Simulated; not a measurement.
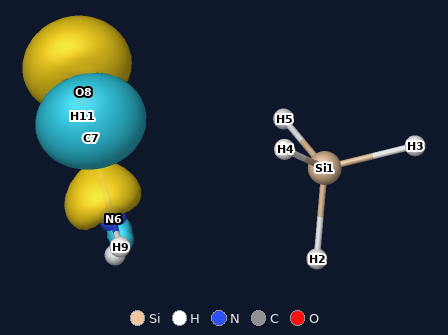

Figure 1: SiH₄···CH₃NO (SMILES [SiH4].NC=O). The HOMO at ±0.15 Å⁻³ᐟ² (yellow and cyan are the two phases), seen across its widest extent.

Geometry: PBE0-D4/def2-TZVP.

The calculation used an electronic-structure code, RKS PBE0-D4/def2-TZVPPD.

Input file:

```
crystal:
  periodic: [false, false, false]
  atoms:
    - {symbol: Si, position_ang: [-0.084948, 0.190235, -1.936475]}
    - {symbol: H, position_ang: [0.659655, -1.096156, -1.898485]}
    - {symbol: H, position_ang: [-0.318851, 0.566241, -3.354520]}
    - {symbol: H, position_ang: [0.705656, 1.247027, -1.260905]}
    - {symbol: H, position_ang: [-1.391835, 0.018036, -1.253298]}
    - {symbol: N, position_ang: [0.533149, -0.617720, 1.388371]}
    - {symbol: C, position_ang: [-0.372048, 0.296367, 1.805663]}
    - {symbol: O, position_ang: [-0.138020, 1.465494, 1.983597]}
    - {symbol: H, position_ang: [1.490909, -0.336904, 1.259047]}
    - {symbol: H, position_ang: [0.292134, -1.588678, 1.308483]}
    - {symbol: H, position_ang: [-1.375800, -0.143943, 1.958422]}
basis:
  gaussian: {orbitals: "def2-TZVPPD.json"}
hamiltonian: {xc: pbe0, dispersion: d4}
output: {orbitals: {seedname: orbitals}}
```

Launched as:

```sh
dft run in.yaml --threads 4 --pin off --events-out ev --progress --plain --max-ram 9574MiB
```

Question: Describe this orbital and give its energy.

Answer: By Hirshfeld shares it lies mainly on O8 (about 70 %), C7 (about 15 %), H11 (about 10 %) and N6 (about 5 %); largely a lone pair of O8. Its energy is −7.72 eV.

The PBE0-D4/def2-TZVPPD run behind this (11 atoms in its input) took 2.1 s on 4 threads of Intel Xeon Platinum 8488C. The host was shared, and the program was a development build.
